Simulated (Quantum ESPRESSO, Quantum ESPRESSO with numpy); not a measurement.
# AlGa3Sb4 (ordered alloy, x = 0.75, cubic ordering, run in its primitive cell, cell built by hand): band edges, effective masses and transport, part 6 of 7

How do electrons and holes move in AlGa3Sb4 (ordered alloy, x = 0.75, cubic ordering, run in its primitive cell, cell built by hand)? Find the band edges, their curvature and the transport coefficients against doping.

Quantum ESPRESSO 7.5; DFT PBEsol, scalar-relativistic, plane waves, GBRV ultrasoft pseudopotentials.

So far, gap on the ground-state mesh (eV): step 2 (a first look on a coarse mesh) 0.345; step 3 (relaxing the structure) 0.324. The relaxed cell has a = 6.110 Å (conventional setting).

The structure was built from a prototype and need not be the compound's stable phase.

## (7) Effective masses

The curvature is taken from levels at small steps around each extremum, in 13 directions and at two step lengths.

bands.in reads:

```
 &control
  verbosity = 'high'
    calculation='bands',
    prefix='x',
    outdir='./tmp',
    pseudo_dir='./pseudo',
 /
 &system
  nbnd = 74
    ibrav=0,
    nat=8,
    ntyp=3,
    ecutwfc=45.0,
    ecutrho=270.0,
    occupations='fixed',
 /
 &electrons
  diago_full_acc = .true.
  diago_thr_init = 1.0d-9
    conv_thr=1.0d-12,
    mixing_beta=0.7,
    electron_maxstep=100,
 /
ATOMIC_SPECIES
 Ga     69.7230  Ga.upf
 Al     26.9815  Al.upf
 Sb    121.7600  Sb.upf
CELL_PARAMETERS angstrom
     6.109688207    0.000000000    0.000000000
     0.000000000    6.109688207    0.000000000
     0.000000000    0.000000000    6.109688207
ATOMIC_POSITIONS crystal
 Ga     0.000000000   0.000000000   0.500000000
 Ga     0.000000000   0.500000000   0.000000000
 Ga     0.500000000   0.000000000   0.000000000
 Al     0.500000000   0.500000000   0.500000000
 Sb     0.249330668   0.249330668   0.750669332
 Sb     0.249330668   0.750669332   0.249330668
 Sb     0.750669332   0.249330668   0.249330668
 Sb     0.750669332   0.750669332   0.750669332
K_POINTS crystal
 159
   0.000000000  0.000000000  0.000000000 1
   0.007779097  0.000000000  0.000000000 1
   0.000000000  0.007779097  0.000000000 1
   0.000000000  0.000000000  0.007779097 1
   0.005500652  0.005500652  0.000000000 1
   0.005500652 -0.005500652  0.000000000 1
   0.005500652  0.000000000  0.005500652 1
   0.005500652  0.000000000 -0.005500652 1
      [... 151 more points cut here ...]
```

Started as:

```console
> OMP_NUM_THREADS=1 mpirun -n 4 pw.x -nk 4 -in bands.in > bands.out
```

The program printed:

```text
[banner, memory and clock lines left out]
Program PWSCF v.7.5

     Atomic positions and unit cell read from directory:
     ./tmp/x.save/

     Message from routine setup:
     using ibrav=0 with symmetry is DISCOURAGED, use correct ibrav instead

     G-vector sticks info

     bravais-lattice index     =            0
     lattice parameter (alat)  =      11.5456  a.u.
     unit-cell volume          =    1539.0536 (a.u.)^3
     number of atoms/cell      =            8
     number of atomic types    =            3
     number of electrons       =       120.00
     number of Kohn-Sham states=           74
     kinetic-energy cutoff     =      45.0000  Ry
     charge density cutoff     =     270.0000  Ry
     Exchange-correlation= SLA  PW   PSX  PSC
                           (   1   4  10   8   0   0   0)

     celldm(1)=  11.545637  celldm(2)=   0.000000  celldm(3)=   0.000000
     celldm(4)=   0.000000  celldm(5)=   0.000000  celldm(6)=   0.000000

     crystal axes: (cart. coord. in units of alat)
               a(1) = (   1.000000   0.000000   0.000000 )
               a(2) = (   0.000000   1.000000   0.000000 )
               a(3) = (   0.000000   0.000000   1.000000 )

     reciprocal axes: (cart. coord. in units 2 pi/alat)
               b(1) = (  1.000000  0.000000  0.000000 )
               b(2) = (  0.000000  1.000000  0.000000 )
               b(3) = (  0.000000  0.000000  1.000000 )

     PseudoPot. # 1 for Ga read from file:
     ./pseudo/Ga.upf
     Pseudo is Ultrasoft + core correction, Zval = 19.0
     Using radial grid of  871 points,  6 beta functions with:
                l(1) =   0
                l(2) =   0
                l(3) =   1
                l(4) =   1
                l(5) =   2
                l(6) =   2
     Q(r) pseudized with  8 coefficients,  rinner =    1.250   1.250   1.250
                                                       1.250   1.250

     PseudoPot. # 2 for Al read from file:
     ./pseudo/Al.upf
     Pseudo is Ultrasoft + core correction, Zval =  3.0
     Using radial grid of  893 points,  3 beta functions with:
                l(1) =   0
                l(2) =   1
                l(3) =   2
     Q(r) pseudized with  8 coefficients,  rinner =    0.900   0.900   0.900
                                                       0.900   0.900

     PseudoPot. # 3 for Sb read from file:
     ./pseudo/Sb.upf
     Pseudo is Ultrasoft + core correction, Zval = 15.0
     Using radial grid of  891 points,  6 beta functions with:
                l(1) =   0
                l(2) =   0
                l(3) =   1
                l(4) =   1
                l(5) =   2
                l(6) =   2
     Q(r) pseudized with  8 coefficients,  rinner =    1.350   1.350   1.350
                                                       1.350   1.350

     atomic species   valence    mass     pseudopotential
     Ga               19.00    69.72300     Ga( 1.00)
     Al                3.00    26.98150     Al( 1.00)
     Sb               15.00   121.76000     Sb( 1.00)

     24 Sym. Ops. (no inversion) found

   Cartesian axes

     site n.     atom                  positions (alat units)
         1        Ga     tau(   1) = (   0.0000000   0.0000000   0.5000000  )
         2        Ga     tau(   2) = (   0.0000000   0.5000000   0.0000000  )
         3        Ga     tau(   3) = (   0.5000000   0.0000000   0.0000000  )
         4        Al     tau(   4) = (   0.5000000   0.5000000   0.5000000  )
         5        Sb     tau(   5) = (   0.2493307   0.2493307   0.7506693  )
         6        Sb     tau(   6) = (   0.2493307   0.7506693   0.2493307  )
         7        Sb     tau(   7) = (   0.7506693   0.2493307   0.2493307  )
         8        Sb     tau(   8) = (   0.7506693   0.7506693   0.7506693  )

   Crystallographic axes

     site n.     atom                  positions (cryst. coord.)
         1        Ga     tau(   1) = (  0.0000000  0.0000000  0.5000000  )
         2        Ga     tau(   2) = (  0.0000000  0.5000000  0.0000000  )
         3        Ga     tau(   3) = (  0.5000000  0.0000000  0.0000000  )
         4        Al     tau(   4) = (  0.5000000  0.5000000  0.5000000  )
         5        Sb     tau(   5) = (  0.2493307  0.2493307  0.7506693  )
         6        Sb     tau(   6) = (  0.2493307  0.7506693  0.2493307  )
         7        Sb     tau(   7) = (  0.7506693  0.2493307  0.2493307  )
         8        Sb     tau(   8) = (  0.7506693  0.7506693  0.7506693  )

     number of k points=   159
                       cart. coord. in units 2pi/alat
        k(    1) = (   0.0000000   0.0000000   0.0000000), wk =   0.0125786
        k(    2) = (   0.0077791   0.0000000   0.0000000), wk =   0.0125786
        k(    3) = (   0.0000000   0.0077791   0.0000000), wk =   0.0125786
        k(    4) = (   0.0000000   0.0000000   0.0077791), wk =   0.0125786
        k(    5) = (   0.0055007   0.0055007   0.0000000), wk =   0.0125786
        k(    6) = (   0.0055007  -0.0055007   0.0000000), wk =   0.0125786
        [...]

                       cryst. coord.
        k(    1) = (   0.0000000   0.0000000   0.0000000), wk =   0.0125786
        k(    2) = (   0.0077791   0.0000000   0.0000000), wk =   0.0125786
        k(    3) = (   0.0000000   0.0077791   0.0000000), wk =   0.0125786
        k(    4) = (   0.0000000   0.0000000   0.0077791), wk =   0.0125786
        k(    5) = (   0.0055007   0.0055007   0.0000000), wk =   0.0125786
        k(    6) = (   0.0055007  -0.0055007   0.0000000), wk =   0.0125786
        [...]

     Dense  grid:   115313 G-vectors     FFT dimensions: (  64,  64,  64)

     Smooth grid:    62669 G-vectors     FFT dimensions: (  50,  50,  50)

     Dynamical RAM for                 wfc:       8.86 MB

     Dynamical RAM for     wfc (w. buffer):       8.86 MB

     Dynamical RAM for           str. fact:       5.28 MB

     Dynamical RAM for           local pot:       0.00 MB

     Dynamical RAM for          nlocal pot:      16.16 MB

     Dynamical RAM for                qrad:       3.96 MB

     Dynamical RAM for          rho,v,vnew:      11.28 MB

     Dynamical RAM for           G-vectors:       7.08 MB

     Dynamical RAM for          h,s,v(r/c):       1.00 MB

     Dynamical RAM for          <psi|beta>:       0.15 MB

     Dynamical RAM for                 psi:      17.72 MB

     Dynamical RAM for                hpsi:      17.72 MB

     Dynamical RAM for                spsi:      17.72 MB

     Dynamical RAM for      wfcinit/wfcrot:      17.84 MB

     Dynamical RAM for           addusdens:      84.90 MB

     Check: negative core charge=   -0.000004

     The potential is recalculated from file :
     ./tmp/x.save/charge-density

     Starting wfcs are   76 randomized atomic wfcs

     Band Structure Calculation
     Davidson diagonalization with overlap

     Computing kpt #:     1  of    40 on this pool

     Computing kpt #:     2  of    40 on this pool

     Computing kpt #:     3  of    40 on this pool

     Computing kpt #:     4  of    40 on this pool
     c_bands:  1 eigenvalues not converged

     Computing kpt #:     5  of    40 on this pool
     c_bands:  1 eigenvalues not converged

     Computing kpt #:     6  of    40 on this pool
     c_bands:  1 eigenvalues not converged

     Computing kpt #:     7  of    40 on this pool
     c_bands:  1 eigenvalues not converged

     Computing kpt #:     8  of    40 on this pool
     c_bands:  1 eigenvalues not converged

     Computing kpt #:     9  of    40 on this pool
     c_bands:  1 eigenvalues not converged

     Computing kpt #:    10  of    40 on this pool
     c_bands:  1 eigenvalues not converged

     Computing kpt #:    11  of    40 on this pool

     Computing kpt #:    12  of    40 on this pool

     Computing kpt #:    13  of    40 on this pool

     Computing kpt #:    14  of    40 on this pool

     Computing kpt #:    15  of    40 on this pool
     c_bands:  1 eigenvalues not converged

     Computing kpt #:    16  of    40 on this pool
     c_bands:  1 eigenvalues not converged

[...]
c_bands:  1 eigenvalues not converged

[...]
c_bands:  1 eigenvalues not converged

[...]
c_bands:  1 eigenvalues not converged

[...]
c_bands:  1 eigenvalues not converged

[...]
c_bands:  1 eigenvalues not converged

[...]
c_bands:  1 eigenvalues not converged

[...]
c_bands:  1 eigenvalues not converged

     Computing kpt #:    33  of    40 on this pool
     c_bands:  1 eigenvalues not converged

     Computing kpt #:    34  of    40 on this pool
     c_bands:  1 eigenvalues not converged

     Computing kpt #:    35  of    40 on this pool
     c_bands:  1 eigenvalues not converged

     Computing kpt #:    36  of    40 on this pool
     c_bands:  1 eigenvalues not converged

     Computing kpt #:    37  of    40 on this pool
     c_bands:  1 eigenvalues not converged

     Computing kpt #:    38  of    40 on this pool
     c_bands:  1 eigenvalues not converged

     Computing kpt #:    39  of    40 on this pool
     c_bands:  1 eigenvalues not converged

     Computing kpt #:    40  of    40 on this pool
     c_bands:  1 eigenvalues not converged

     ethr =  1.00E-09,  avg # of iterations = 81.9

     End of band structure calculation

          k = 0.0000 0.0000 0.0000 (  7809 PWs)   bands (ev):

   -86.6089 -86.6089 -86.6089 -86.6085 -86.6085 -86.6085 -86.6077 -86.6077
   -86.6077 -20.8876 -20.8876 -20.8831 -20.8831 -20.8831 -20.8786 -20.8786
   -20.8786 -20.8709 -20.8632 -20.8632 -20.8632 -20.8563 -20.8563 -20.8563
   -20.8551 -20.8551 -20.8517 -20.8517 -20.8517  -7.2113  -7.2113  -7.2113
    -7.1690  -7.1690  -7.1690  -7.1515  -7.1515  -7.1515  -7.1398  -7.1355
    -7.1355  -7.1253  -7.1253  -7.1249  -3.6615  -1.2939  -1.2939  -1.2939
     0.9455   0.9455   1.6900   5.2030   5.2030   5.2030   5.2073   5.2073
     5.2073   7.7061   7.7061   7.7061   8.0300   8.5232   8.5232   8.8690
     8.8690   8.8690   9.1584  10.5717  10.5717  10.5717  13.5416  16.1485
    16.1485  16.4416

          k = 0.0078 0.0000 0.0000 (  7837 PWs)   bands (ev):

   -86.6089 -86.6089 -86.6089 -86.6087 -86.6086 -86.6086 -86.6078 -86.6078
   -86.6078 -20.8876 -20.8876 -20.8831 -20.8831 -20.8831 -20.8786 -20.8786
   -20.8786 -20.8709 -20.8632 -20.8632 -20.8632 -20.8563 -20.8563 -20.8563
   -20.8552 -20.8551 -20.8517 -20.8517 -20.8517  -7.2113  -7.2113  -7.2113
    -7.1690  -7.1690  -7.1690  -7.1515  -7.1515  -7.1515  -7.1398  -7.1355
    -7.1355  -7.1253  -7.1253  -7.1249  -3.6613  -1.2948  -1.2939  -1.2939
     0.9456   0.9463   1.6904   5.2023   5.2028   5.2028   5.2067   5.2073
[...]
16.1485  16.4393

          k = 0.0000 0.0078 0.0000 (  7837 PWs)   bands (ev):

[...]
16.1485  16.4393

          k = 0.0000 0.0000 0.0078 (  7837 PWs)   bands (ev):

[...]
16.1485  16.4398

     [... levels at further points cut ...]
          k = 0.0168-0.0168-0.0168 (  7839 PWs)   bands (ev):

[...]
-86.6078 -20.8876 -20.8876 -20.8831 -20.8831 -20.8831 -20.8786 -20.8786
   -20.8786 -20.8709 -20.8632 -20.8632 -20.8632 -20.8563 -20.8563 -20.8563
   -20.8552 -20.8552 -20.8517 -20.8517 -20.8517  -7.2113  -7.2112  -7.2112
    -7.1691  -7.1690  -7.1690  -7.1516  -7.1516  -7.1516  -7.1398  -7.1355
    -7.1355  -7.1253  -7.1253  -7.1249  -3.6586  -1.2982  -1.2982  -1.2968
     0.9521   0.9521   1.6954   5.1928   5.1928   5.1970   5.2059   5.2095
     5.2095   7.5764   7.7011   7.7011   8.1397   8.5332   8.5332   8.8801
     8.8828   8.8828   9.1745  10.5788  10.5789  10.5789  13.5598  16.1100
    16.1100  16.4137

     XML data file, pseudopotentials, collected wavefunctions
```

The job ended after 6 min (4 MPI ranks of Intel Xeon Platinum 8488C (Sapphire Rapids), shared host; peak memory 0.16 GiB).

Numbers from this step:

```
gap                             : 0.324 eV
least direct gap at the extrema : 0.324 eV
```

Principal masses from central differences at 0.008 and 0.03 1/Å; none where several bands meet, where no mass tensor could be fitted or where the gap at the point is too small for a parabola; 0.04 and 0.08 1/Å away from Γ, extrapolated to zero step, since the plane-wave count jumps with k. Band extrema:

```csv
band,point,k1,k2,k3,valleys in the zone,degeneracy,E - E_VBM (eV),direct gap there (eV),m1 (m_e),m2 (m_e),m3 (m_e),DOS mass of one valley (m_e),conductivity mass (m_e),non-parabolicity (1/eV)
conduction,Γ,0,0,0,1,1,0.324,0.324,0.0229,0.0229,0.0229,0.0229,0.0229,3.2
conduction,R,-0.5,-0.5,-0.5,1,3,0.4055,1.471,-,-,-,-,-,-
valence,Γ,0,0,0,1,3,0,0.324,-,-,-,-,-,-
```

Cartesian directions of the cell. Directional masses, by row:

```csv
band,point,branch from the edge,offset from the edge (eV),m along 100 (m_e),m along 010 (m_e),m along 001 (m_e),m along 110 (m_e),m along 101 (m_e),m along 011 (m_e),m along 111 (m_e)
conduction,Γ,1,0,0.0229,0.0229,0.0229,0.0229,0.0229,0.0229,0.0229
conduction,R,1,0,0.119,0.119,0.119,0.221,0.221,0.221,0.314
conduction,R,2,0,0.113,0.113,0.113,0.113,0.113,0.113,0.0875
conduction,R,3,0,0.113,0.113,0.113,0.0788,0.0788,0.0788,0.0875
valence,Γ,1,0,0.286,0.286,0.286,2.24,2.24,2.24,0.687
valence,Γ,2,0,0.286,0.286,0.286,0.286,0.286,0.286,0.687
valence,Γ,3,0,0.022,0.022,0.022,0.0206,0.0206,0.0206,0.0202
```

The band alignment (eV, zero at the valence-band maximum):

```csv
,energy (eV)
conduction Γ,0.32
conduction R,0.41
conduction R,0.41
conduction R,0.41
valence Γ,0.00
valence Γ,0.00
valence Γ,0.00
```

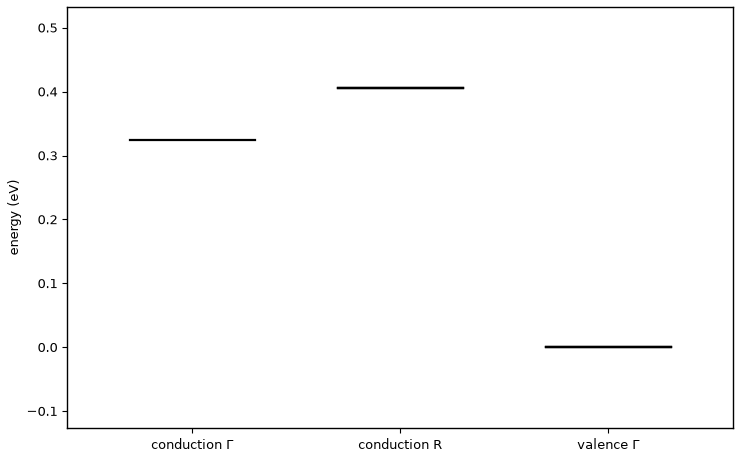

Band alignment.

The refined gap is 0.324 eV, within a few meV of the value on the ground-state mesh. The valence top is threefold here, which spin–orbit coupling would split.

## (8) Boltzmann transport at constant relaxation time

The bands are interpolated by star functions and summed on a fine mesh. With rigid bands and one relaxation time τ, the Seebeck coefficient is free of τ and the conductivities scale with it.

This step: DFT PBEsol, scalar-relativistic, plane waves, GBRV ultrasoft pseudopotentials (Quantum ESPRESSO with numpy post-processing).

This step gave:

| Item | Value |
| --- | --- |
| hole density-of-states mass at 300 K | 0.75 m_e, all valleys |
| electron density-of-states mass at 300 K | 0.0844 m_e, all valleys; rough where light |
| gap used | 0.324 eV |

[end of part 6 of 7]

[Launcher and loader lines and one remark on files are left out of these logs.]

[Logs are printed without paths, hosts, clocks, repeated set-up lines and the standing remarks that a program may print on its own settings, such as how far it seeks lower states.]

[Hosts, paths, dates, database ids (printed as entryN), source tags and the programs' standing remarks are cut or masked in the printed files.]
